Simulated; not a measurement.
SrNb2: single-point calculation

The run: single-point calculation of SrNb2 (6 atoms in the cell). Method and program: DFT PBE, scalar-relativistic, plane waves, PAW, no spin polarisation.

The structure was made by swapping elements on the sites of another compound; it need not be a known phase. It belongs to a series of runs on one base structure; here: cubic Laves (C15) type (Fd-3m, No. 227). Figures and captions count atoms from 1; the log counts them from 0 in places.

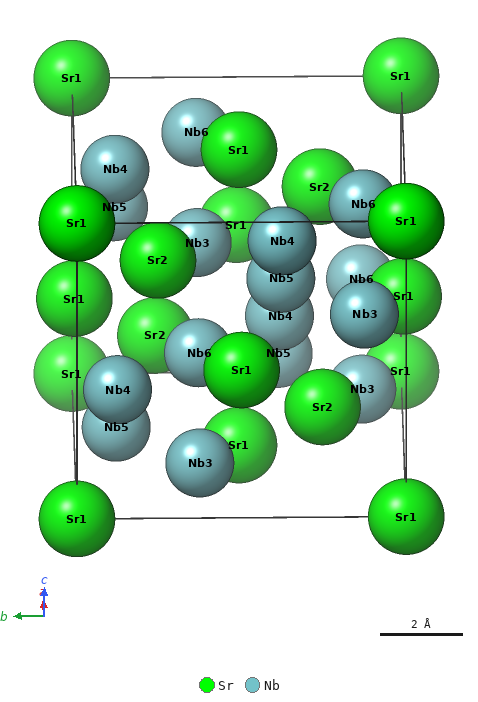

The input geometry (spheres-only view of the cell 4 times as large as that of the calculation, set on its symmetry axes, seen at an oblique angle; atoms are numbered from 1 in the order of the input).

## Input
```yaml
crystal:
  lattice:
    - [0.0, 4.0181017668, 4.0181017668]
    - [4.0181017668, 0.0, 4.0181017668]
    - [4.0181017668, 4.0181017668, 0.0]
  atoms:
    - { symbol: Sr, position: [0.0, 0.0, 0.0] }
    - { symbol: Sr, position: [0.25, 0.25, 0.25] }
    - { symbol: Nb, position: [0.625, 0.625, 0.625] }
    - { symbol: Nb, position: [0.125, 0.625, 0.625] }
    - { symbol: Nb, position: [0.625, 0.625, 0.125] }
    - { symbol: Nb, position: [0.625, 0.125, 0.625] }
basis:
  ecutwfc: 420
kpoints:
  mp_grid: { grid: [4, 4, 4] }
hamiltonian:
  xc: pbe
scf:
  occupations: { method: gaussian, width: 0.1 }
  lower_state_search: "off"
output:
  forces: true
  stress: true
  eigenvalues: true
```

Machine: 1 thread of Arm Neoverse V1, 24 GiB of memory available, shared host.

Command:
```bash
dft run input.yaml --threads 1 --pin off --max-ram 2560MiB --backend cpu --events-out ev --progress --plain --runs-dir out
```

## The program's output
```
Engine: dft, aarch64-unknown-linux-gnu
Pseudopotentials: kind: paw
Pseudopotential: Sr, paw, valence charge 10, recommended cutoff 420 eV (normal), Sr.paw
Pseudopotential: Nb, paw, valence charge 13, recommended cutoff 420 eV (normal), Nb.paw
Functional definition: PBE
  parameter kappa = 0.804
  parameter beta = 0.06672455060314922
  exchange = pbe_x(kappa = kappa, mu = beta*pi^2/3)
  correlation = pbe_c(beta = beta)
Crystal: 6 atoms, lattice volume = 129.746 Å³
Basis set: ecut = 420 eV, 2637 PW (Γ), exchange–correlation on 80×80×80 points (8 copies of the dense FFT grid, shifted against one another)
Bands: 44, of which v1, the nominal top of the filled ones, is band 36 counted from 1 (35 counted from 0)
Symmetry: 48 space group operations
Space group: Fd-3m (ITA 227), of the structure as read, at distance tolerance 5.1e-5 Å
k-points: 8 of 64
Non-local potential: Sr, projectors of the file, l = 0: 3, l = 1: 2, l = 2: 2
Non-local potential: Nb, projectors of the file, l = 0: 3, l = 1: 2, l = 2: 2, l = 3: 1
PAW form: soft (Blöchl's): semilocal exchange-correlation on the pseudo side does not see the compensation charge
PAW one-centre angular grid: Sr, 110 points (default); XC on 64 Gauss nodes
PAW one-centre angular grid: Nb, 590 points (default); XC on 64 Gauss nodes
Initial density: superposition of atomic densities (neutral atoms: chi_scale 0, normalization atom), corrected by the library's trained network
Initial wavefunctions: pseudopotential atomic-orbital guess
Functional: x = pbe(κ = 0.804, μ = 0.2195149727645171), c = pbe(β = 0.06672455060314922)
SCF iter   1: F=—  HF=-25292.424815 eV  |F-HF|=—  |Δ(HF+E_count)|=         —  Δρ=2.68e-3  dr2=6.77e-3  ethr=1.77e-3  ⟨swp⟩=8.4  Hψ=1712  notcnv=0
preconditioner: auto → Kerker (q_TF=auto, 2.473 Å⁻¹)  [metal: Δε(μ)=0.024 eV  Ē_g=7.702 eV  σ=0.100 eV  W_gap=0.13  n_scr=26 (ndim 8)  ℏωp=19.6 eV  f_vac=0.000  D(μ)=13.12/eV (n_scr^D=168)]
SCF iter   2: F=—  HF=-25292.423326 eV  |F-HF|=—  |Δ(HF+E_count)|=   1.49e-3  Δρ=1.58e-3  dr2=2.55e-3  ethr=9.40e-6  ⟨swp⟩=2.0  Hψ=517  notcnv=0
SCF iter   3: F=—  HF=-25292.423413 eV  |F-HF|=—  |Δ(HF+E_count)|=   8.68e-5  Δρ=2.39e-4  dr2=1.87e-4  ethr=3.55e-6  ⟨swp⟩=2.1  Hψ=433  notcnv=0
SCF iter   4: F=—  HF=-25292.423397 eV  |F-HF|=—  |Δ(HF+E_count)|=   1.64e-5  Δρ=1.17e-4  dr2=3.37e-5  ethr=2.60e-7  ⟨swp⟩=2.0  Hψ=380  notcnv=0
SCF iter   5: F=—  HF=-25292.423405 eV  |F-HF|=—  |Δ(HF+E_count)|=   7.89e-6  Δρ=2.60e-5  dr2=2.10e-6  ethr=4.69e-8  ⟨swp⟩=2.1  Hψ=424  notcnv=0
SCF iter   6: F=-25292.423405 eV  HF=-25292.423405 eV  |F-HF|=4.24e-9  |Δ(HF+E_count)|=   1.75e-7  Δρ=6.75e-6  dr2=4.54e-8  ethr=1.39e-10  ⟨swp⟩=7.6  Hψ=1782  notcnv=0
SCF 1 converged in 6 iterations: F = -25292.423405 eV  dr2 = 4.54e-8
  greatest PAW one-centre occupation: 0.998 electrons in one spin orbital (limit 2), on the Nb atom at site 5 (counted from 0), in its partial waves of l = 0
SCF converged after 6 iterations
Free energy (F): -25292.423405 eV
Harris-Foulkes:  -25292.423405 eV  (|F-HF|=4.24e-9)
Internal energy: -25292.355653 eV  (E = F + TS)
E sigma→0 (E₀):  -25292.389529 eV
Entropy (-TS):   -0.067751 eV (-11.292 meV/atom)
Fermi energy:    14.451163 eV
--- Per-component energies (eV) ---
  E_band       = -489.040212
  E_kinetic    = 2086.418430
  E_local      = -4586.769333  (includes V_loc(G=0)·N_el)
  E_nonlocal   = 892.634535
  E_hartree    = 1407.113383
  E_xc         = -1052.149602
  E_vxc        = -1180.589854  (∫ρ·V_xc dr)
  E_paw        = -17685.233637  (= ΣΔE_a)
  E_vpaw       = -514.957772  (= ΣTr[D̂ρ^β])
  E_aug_tail   = 0.000019  (compensation charges beyond the density's cutoff)
  E_ewald      = -6354.369450
  E_smearing   = -0.067751  (= −TS)
  E_closure    = -0.000000  (closes the sum)
  Σ components = -25292.423405   (vs F -25292.423405, Δ=0.00e0)
--- Forces (eV/Å), atoms counted from 1 ---
  atom   1  Sr     0.00000000    -0.00000000     0.00000000
  atom   2  Sr     0.00000000     0.00000000     0.00000000
  atom   3  Nb     0.00000000    -0.00000000    -0.00000000
  atom   4  Nb     0.00000000    -0.00000000    -0.00000000
  atom   5  Nb     0.00000000    -0.00000000    -0.00000000
  atom   6  Nb     0.00000000    -0.00000000     0.00000000
  max |Σ_I F_I| component: 9.25e-18 eV/Å
--- Stress (GPa, compression-positive) ---
       11.852474       0.000000       0.000000
        0.000000      11.852474       0.000000
        0.000000       0.000000      11.852474
  P = ⅓ Tr σ = 11.8525 GPa (118.525 kbar)
--- Band table (eV; the first three rows and the last of 8) ---
  k-point 0: bands = ["-39.8721", "-39.6431", "-39.6431", "-39.6431", "-19.7761", "-19.6418", "-16.8324", "-16.2550", "-16.2550", "-16.2550", "-16.0708", "-16.0708", "-15.5286", "-15.5286", "-15.5286", "-15.2575", "-15.2575", "-15.2575", "-2.1539", "-2.1539", "-2.1539", "-1.7351", "-1.7351", "-1.7351", "9.3141", "10.8097", "11.7748", "11.7748", "11.7748", "13.1489", "13.1489", "13.1489", "13.1671", "13.1671", "15.5675", "15.5675", "16.2272", "16.2272", "16.2272", "16.7219", "16.7219", "16.7219", "17.0797", "17.0797"]
  k-point 1: bands = ["-39.8486", "-39.6677", "-39.6432", "-39.6432", "-19.7657", "-19.6561", "-16.7089", "-16.2030", "-16.2030", "-16.1985", "-16.0287", "-16.0287", "-15.6107", "-15.6107", "-15.5285", "-15.4592", "-15.2793", "-15.2793", "-2.1619", "-2.1619", "-2.1407", "-1.7654", "-1.7195", "-1.7195", "9.9488", "11.2448", "12.0341", "12.0802", "12.0802", "12.7191", "13.2174", "13.2174", "13.4662", "13.4662", "15.0724", "15.2276", "15.2276", "15.4401", "15.4401", "16.1525", "16.9245", "16.9245", "16.9564", "17.1344"]
  k-point 2: bands = ["-39.8158", "-39.7016", "-39.6432", "-39.6432", "-19.7500", "-19.6755", "-16.5803", "-16.1681", "-16.1681", "-15.9676", "-15.8658", "-15.8658", "-15.8399", "-15.8029", "-15.8029", "-15.5283", "-15.2946", "-15.2946", "-2.1738", "-2.1688", "-2.1688", "-1.7438", "-1.7049", "-1.7049", "10.7768", "11.9225", "12.0264", "12.3987", "12.3987", "12.7259", "13.5200", "13.5200", "14.0795", "14.1407", "14.1407", "14.4105", "14.4105", "14.5736", "14.7269", "14.7269", "16.8415", "16.9676", "16.9676", "17.4706"]
  k-point 7: bands = ["-39.7589", "-39.7589", "-39.6434", "-39.6434", "-19.7143", "-19.7143", "-16.2799", "-16.2799", "-16.0738", "-16.0738", "-15.8668", "-15.8668", "-15.8568", "-15.8568", "-15.6395", "-15.6395", "-15.3862", "-15.3862", "-2.2339", "-2.2339", "-1.9421", "-1.9421", "-1.6541", "-1.6541", "11.9303", "11.9303", "12.4225", "12.4225", "13.1736", "13.1736", "13.1779", "13.1779", "13.7149", "13.7149", "14.0149", "14.0149", "14.7010", "14.7010", "14.7104", "14.7104", "15.5949", "15.5949", "16.1411", "16.1411"]
```

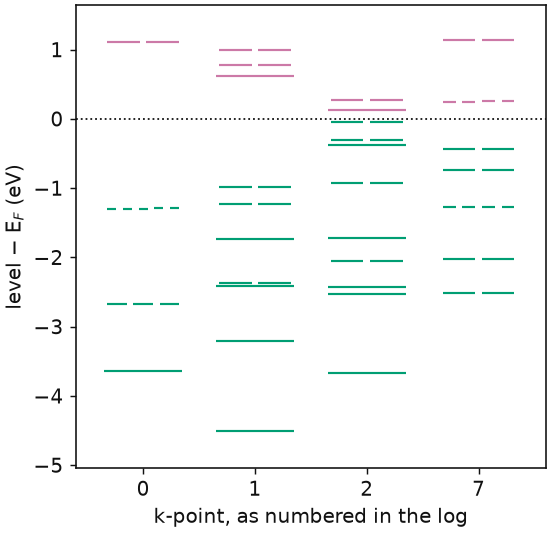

Kohn–Sham levels near the Fermi level (dotted) at the few k-points that the log prints; levels within 0.02 eV of each other stand side by side. The system is metallic on the full mesh.

## Results in brief

| quantity | value |
| --- | --- |
| outcome | converged |
| space group (tolerance 0.01 Å) | Fd-3m (227) |
| electrons treated | 72 |
| free energy | −25292.4234 eV |
| Fermi energy | 14.451 eV |
| gap on the k-point mesh | none (metallic) |
| pressure | 11.85 GPa |
| largest force (length of the vector) | under 0.001 eV/Å |
| wall time | 3.3 s |
| peak memory | 0.37 GiB |

## Remarks

The cell is under a pressure of 11.9 GPa at this level, so it is not at its equilibrium volume.
